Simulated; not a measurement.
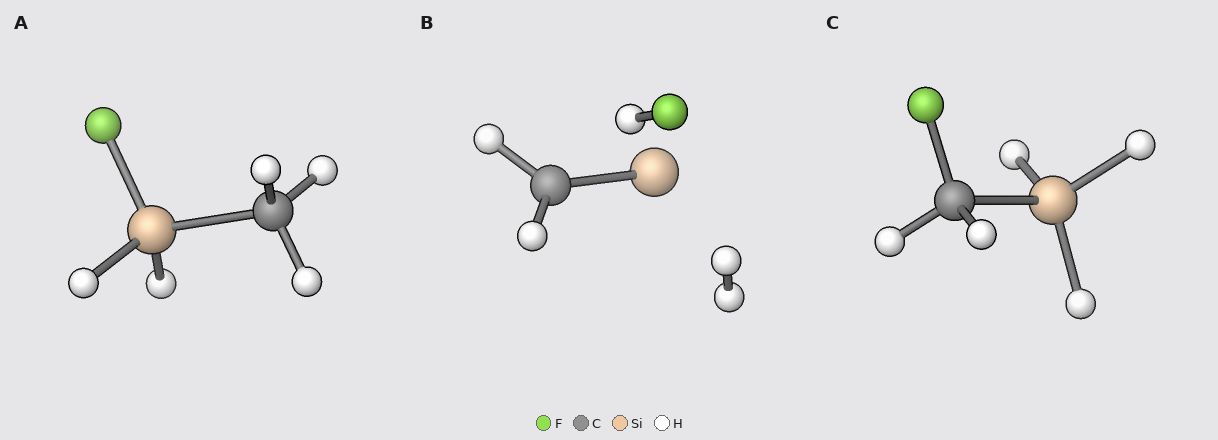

3 stationary structures of one formula. Geometries: PBE0-D4/def2-TZVP. Electronic energies: RHF-CCSD(T) (frozen core)/def2-TZVPP, without zero-point energy. No frequency run is at hand to confirm each as a minimum. Each is one conformer, not always the lowest.

Which structure is the most stable?

A is lowest (Cs); C lies 253.1 kJ/mol above it (Cs), B lies 477.1 kJ/mol above it (C1).

Time and hardware: 3 timed runs behind this (CCSD(T)/def2-TZVPP; inputs of 8 atoms) took 28 s of wall time each, on 2 threads of Arm Neoverse V1. The hosts were shared, and the program was a development build.
